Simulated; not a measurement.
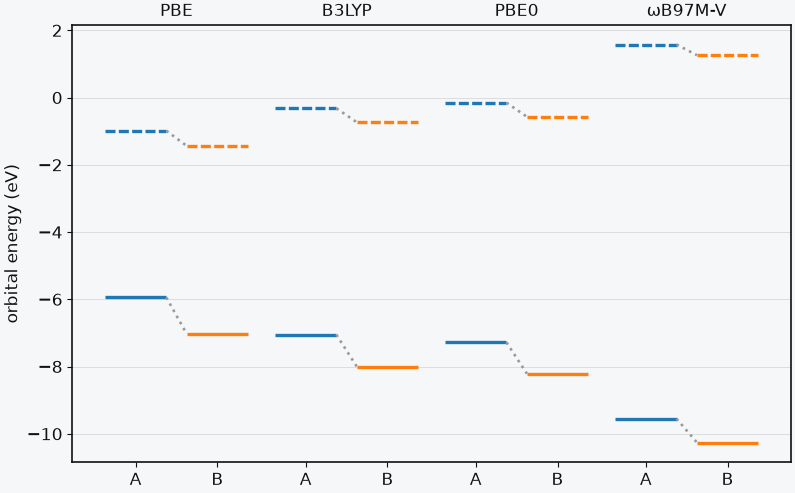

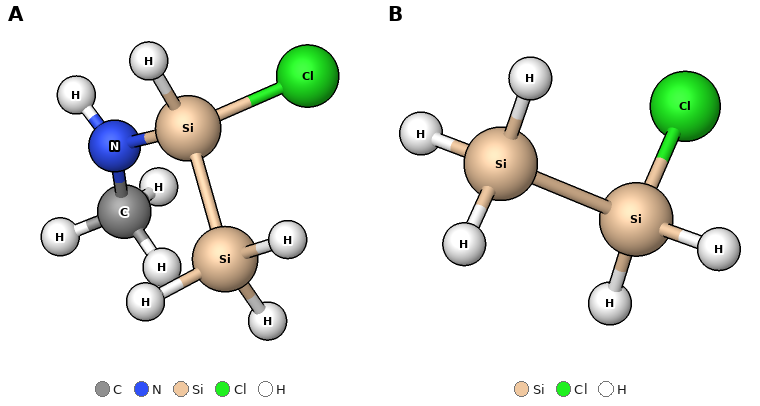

One change: A, CH₈ClNSi₂ (SMILES CN[Si@@H]([SiH3])Cl), becomes B, Si₂H₅Cl (SMILES [SiH3][SiH2]Cl). CH₄N (bound through N) on Si is replaced by H. HOMO (solid) and LUMO (dashed) computed in def2-TZVPP at PBE0-D4/def2-TZVP geometries, both minima by their frequencies, gas phase. Empty levels above zero depend strongly on the basis.

What does the change do to HOMO and LUMO?

PBE: the HOMO falls by 1.08 eV, the LUMO falls by 0.45 eV, and the separation goes from 4.96 to 5.59 eV. B3LYP: the HOMO falls by 0.95 eV, the LUMO falls by 0.41 eV, and the separation goes from 6.73 to 7.27 eV. PBE0: the HOMO falls by 0.93 eV, the LUMO falls by 0.42 eV, and the separation goes from 7.13 to 7.64 eV. ωB97M-V: the HOMO falls by 0.71 eV, the LUMO falls by 0.32 eV, and the separation goes from 11.13 to 11.52 eV.

Do the functionals agree on the effect?

They agree on the direction for both levels; the HOMO shift lies between −1.08 and −0.71 eV and the LUMO shift between −0.45 and −0.32 eV, while the separations themselves differ by up to 6.2 eV between functionals.

Caveats: one conformer of each flexible molecule.
